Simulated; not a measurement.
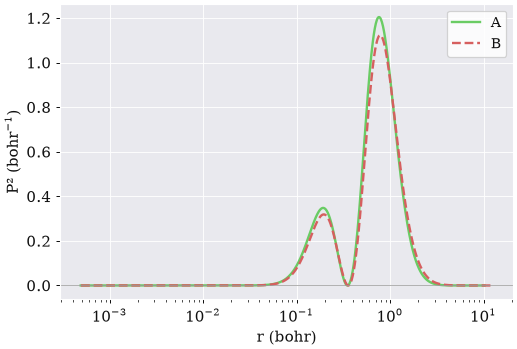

Two nuclei with the same 102 electrons, [Rn] 5f14 7s2, were computed: Lr⁺; No. The calculation used the in-house radial solver at this level: scalar-relativistic Kohn-Sham, r2SCAN, spin-unpolarised, spherical densities, finite nucleus.

The plot shows P² of the 5f orbital in both runs (large components where relativistic).

> Assign A and B.

A is Lr⁺ (⟨r⟩ = 0.986 bohr, eigenvalue −20.2 eV); B is No (⟨r⟩ = 1.05 bohr, eigenvalue −6.05 eV). The larger nuclear charge pulls the orbital in.

Two timed runs behind this needed 0.19 s of wall time each, on one thread (processor not recorded).
